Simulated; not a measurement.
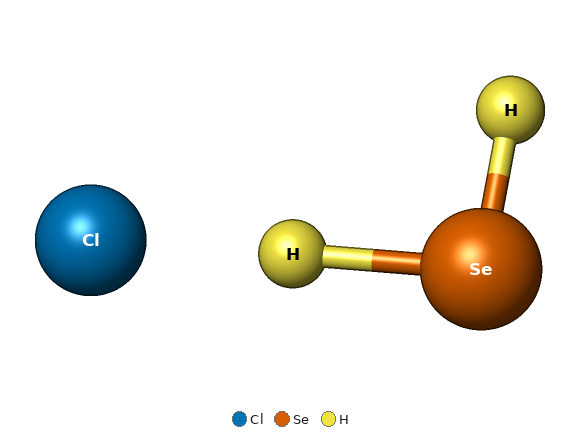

State: charge −1, singlet. Geometry: a pair of rigid molecules at a changed separation. Level of theory: RHF-CCSD(T), frozen core/def2-TZVPPD.

### Give the T1 diagnostic at this level.

0.008.

The CCSD(T)/def2-TZVPPD run behind this (4 atoms in its input) took 6.5 s of wall time on 2 threads of Arm Neoverse V2. The host was shared, and the program was a development build.
